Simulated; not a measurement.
# N_i (4-fold void) in AlN (F-43m), charge −2, part 3 of 3

Wanted: the geometry of N_i (4-fold void) at charge −2 in AlN (F-43m), and the states that it brings. We take a cell of 54 host atoms with 1 N put in.

Plane-wave PAW DFT, r2SCAN, HSE06 and PBE0; relaxation and single points of a defect supercell at fixed charge in a uniform background.

So far. Step 4 (Levels and charges at this geometry): Under HSE06 at the first k-point of a 2×2×2 shifted mesh, the highest filled state is spin down, spread over 5 of 55 atoms, and the lowest empty one, 2.69 eV above it, is spin down, spread over 5 of 55 atoms.

## (4) Levels and charges at this geometry (continued)

Level of this step: plane-wave PAW DFT, HSE06; single point of a supercell at fixed charge in a uniform background; PAW set soft_1.

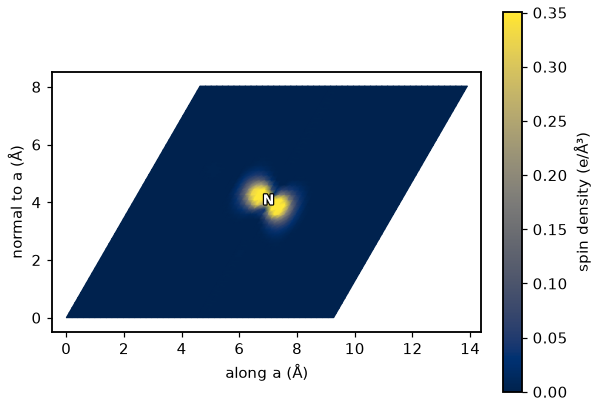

Spin density in the ac plane at fractional y = 0.917, through the centre, with atoms of N within 0.45 Å of it.

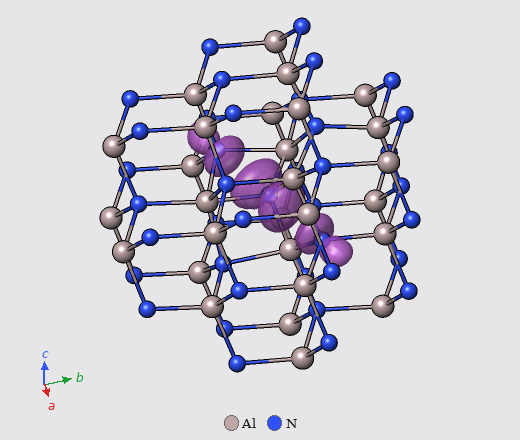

Surface of spin density = 0.039 e/Å³, which holds about 70 % of the integral of its size. Atoms within 5.5 Å of the centre are drawn.

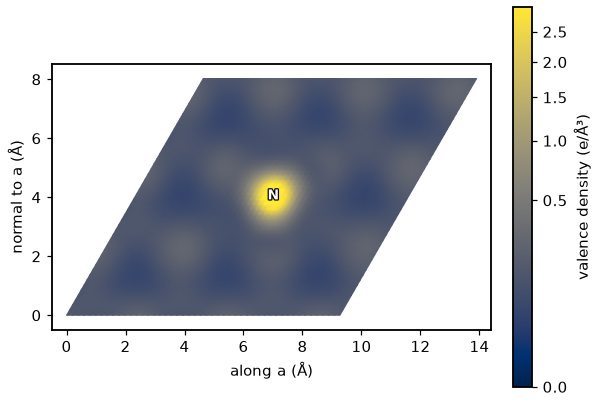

Valence density in the ac plane at fractional y = 0.917, through the centre, with atoms of N within 0.45 Å of it. It is the smooth field of the valence electrons, not physical close to the nuclei. The colour scale is stretched toward low values.

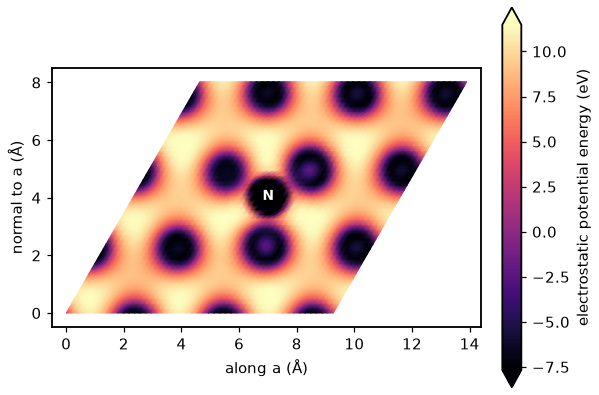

Electrostatic potential energy in the ac plane at fractional y = 0.917, through the centre, with atoms of N within 0.45 Å of it. With pseudopotentials it is smooth inside the atoms' cores, unlike the true potential.

## (5) Single point on the relaxed structure, PBE0

PBE0 on the same structure is run to see how far the result rests on the functional.

Input file qm2_M1.hyb2/input.yaml:

```yaml
crystal:
  checkpoint: "../qm2_M1.hrelax.run"
  host: checkpoint
total_charge: -2
basis:
  ecutwfc: 420
  xc_grid: 2
hamiltonian:
  xc: pbe0
  pseudopotentials: { kind: paw, paw: { folder: soft_1 } }
kpoints:
  mp_grid: { grid: [2, 2, 2], shift: [0.5, 0.5, 0.5] }
magnetization:
  spin_polarized: true
  initial_magnetization: 1
  spin_locking: { lock_magnetization: hard }
scf:
  occupations: { method: fixed }
  max_iter: 60
output:
  forces: true
  charged_corrections:
    epsilon: 4.64
    static_epsilon: 8.51
    defect_position: [0.25, 0.916667, 0.25]
  eigenvalues: true
checkpoint:
  read: "../qm2_M1.hrelax.run"
  write: "../qm2_M1.hyb2.run"
  compress: false
  write_wavefunctions: false
  write_every: 100000
```

Run with:

```sh
dft run input.yaml --threads 8 --pin off --max-ram 18841MiB --backend cpu --events-out ev --progress --plain --runs-dir out
```

Numbers of over 12 decimals in the logs are rounded to 6 here.

Log:

```text
[...]
Warning: checkpoint.read: hamiltonian.xc differs: saved hse06, current pbe0; the SCF iterates under this deck's functional from the saved state
Warning: checkpoint.read: where the exact-exchange loop starts from the saved orbitals it accepts no state on its first cycle, because this run solves another Hamiltonian than the state is shown to have been converged in: a small first step does not show that [...]
[...]
Crystal: 55 atoms, lattice volume = 563.102 Å³
Basis set: ecut = 420 eV, 10969 PW (Γ), exchange–correlation on 128×128×128 points (8 copies of the dense FFT grid, shifted against one another)
Bands: 167, of which v1, the nominal top of the filled ones, is band 112 counted from 1 (111 counted from 0)
Symmetry: 1 space group operations
[...]
k-points: 4 of 8 (time reversal used)
[...]
Frozen-core exchange: fock
[...]
E sigma→0 (E₀):  -25330.935599 eV
Fermi energy:    7.645563 (↑ 7.580092, ↓ 7.645563) eV
[...]
--- Forces (eV/Å), atoms counted from 1 ---
  atom   1  Al     0.02456445     0.05831218     0.01720350
  atom   2  N     -0.06207310    -0.05853831    -0.08099540
  atom   3  Al    -0.00789168     0.06532729     0.05952099
  atom   4  N     -0.02690150    -0.01010869     0.00804371
  [... 11 atoms left out ...]
  atom  16  N     -0.07146938    -0.07308679    -0.09949406
  [... 2 atoms left out ...]
  atom  19  Al     0.06608131     0.06261474    -0.02658047
  atom  20  N      0.00827459     0.00848224     0.03013186
  atom  21  Al     0.02387583     0.01994762    -0.00874263
  [... 11 atoms left out ...]
  atom  33  Al     0.06389831    -0.00632888     0.05686219
  atom  34  N     -0.00950961    -0.02320042     0.00702650
  [... 20 atoms left out ...]
  atom  55  N     -0.05544069    -0.05382650    -0.00397078
  max |Σ_I F_I| component: 5.29e-5 eV/Å
[...]
E_corr1          = +2.170906  (monopole, q²α_M/2εL)
[...]
--- Band table (eV; the first three rows and the last of 8) ---
[...]
[... further k-points left out ...]
[key lines of the parts left out:]
Magnetization: 1.0000 μB (112.0000 up, 111.0000 down)
Free energy (F): -25330.935599 eV
```

It took 7.2 min on 8 threads of Arm Neoverse V1, shared host; peak memory 8.1 GiB.

Under PBE0 at a 2×2×2 shifted mesh the largest force component on this structure is 0.10 eV/Å. Filled and empty levels lie 3.36 eV apart.

The largest moments in the atoms' spheres: N55 0.46, N16 0.13, N20 0.13, N10 0.00, N52 0.00, N12 0.00 μB.

## (6) Results

* charge: −2
* total moment: 1.00 μB, locked in the input
* energy gained in the first finished relaxation of this state as set up: 5.17 eV, from the start as set up
* largest displacement from the places given at the start (HSE06): 0.24 Å, counted against the far atoms
* neighbours of N55 (HSE06): Al 1.80, Al 1.81, Al 1.81, Al 1.81, N 2.25, N 2.27 Å
* highest filled state at the first k-point: spin down, spread over 5 of 55 atoms
* lowest empty state at the first k-point: 2.69 eV above it, spin down, spread over 5 of 55 atoms
* largest moment in an atom's sphere: 0.46 μB on N55, 0.0 Å from the centre
* largest contact hyperfine coupling: 46 MHz (14N, N16)
* largest moment in an atom's sphere: 0.46 μB on N55, 0.0 Å from the centre

At charge −2 the cell relaxes by 5.17 eV from its start (a figure that depends in part on that start) in its first finished relaxation; after the last one (HSE06) atoms stand up to 0.24 Å from the places given at the start; at the first k-point the highest filled state is spread over 5 of 55 atoms and the lowest empty one lies 2.69 eV above it. The energy fell by 5.166 eV from the randomly displaced start; against the sites as typed, N4 ends farthest off, by 0.24 Å, once the mean shift is taken out. Keep in mind: the structures are those of HSE06.

[Logs are printed without paths, hosts, clocks, repeated set-up lines and the standing remarks that a program may print on its own settings, such as how far it seeks lower states.]

[Hosts, paths, dates, database ids (printed as entryN), source tags and the programs' standing remarks are cut or masked in the printed files.]

[A defect's name tells the site on which it was built; relaxed atoms can leave that site.]

[For some hosts the program warned that the k-mesh of the response run may be too coarse for force constants and the static dielectric constant; such warnings are not shown here.]
